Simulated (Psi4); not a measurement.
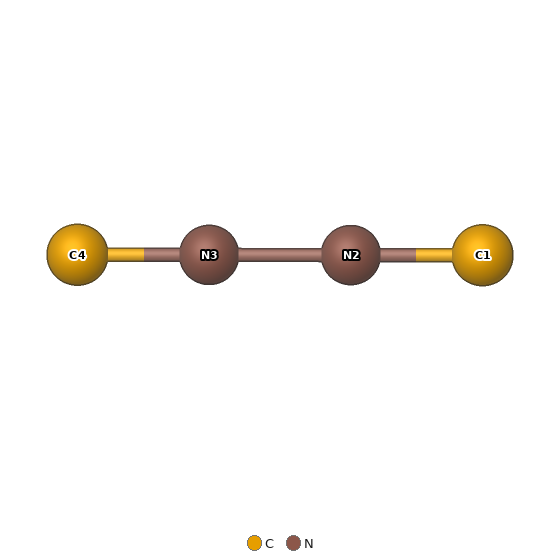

Geometry used (C₂N₂ (bisisocyanide), SMILES [C-]#[N+][N+]#[C-]).

Unscaled harmonic wavenumbers and double-harmonic intensities, B3LYP/6-31G(d) with Psi4, at a geometry relaxed at this level, isolated molecule. Modes within 2 cm⁻¹ of each other count as one line, with their intensities summed.

> Which lines are the most intense, and is the structure a minimum?

The most intense lines lie at 2083.5 cm⁻¹ (242.2 km/mol) and 203.4 cm⁻¹ (7.4 km/mol). It has no imaginary mode, so it is a minimum.

```csv
cm⁻¹,km/mol
203.4 (×2),7.4
364.2 (×2),0.0
979.9,0.0
2083.5,242.2
2299.7,0.0
```

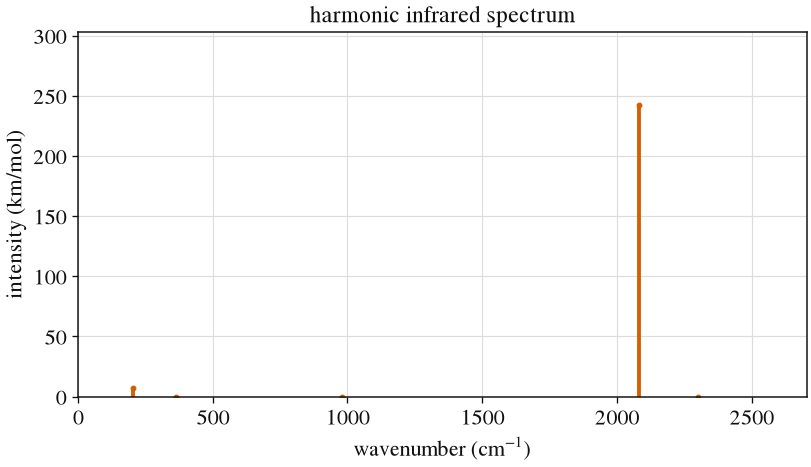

Known limits of this run: double-zeta basis.

The Psi4 run behind this (4 atoms in its input) took 49 s on one thread of Intel Xeon Platinum 8488C (Sapphire Rapids). Launch command: `psi4 -i calc.in -o calc.out -n 1`. The host was shared with other jobs, which can slow a run.
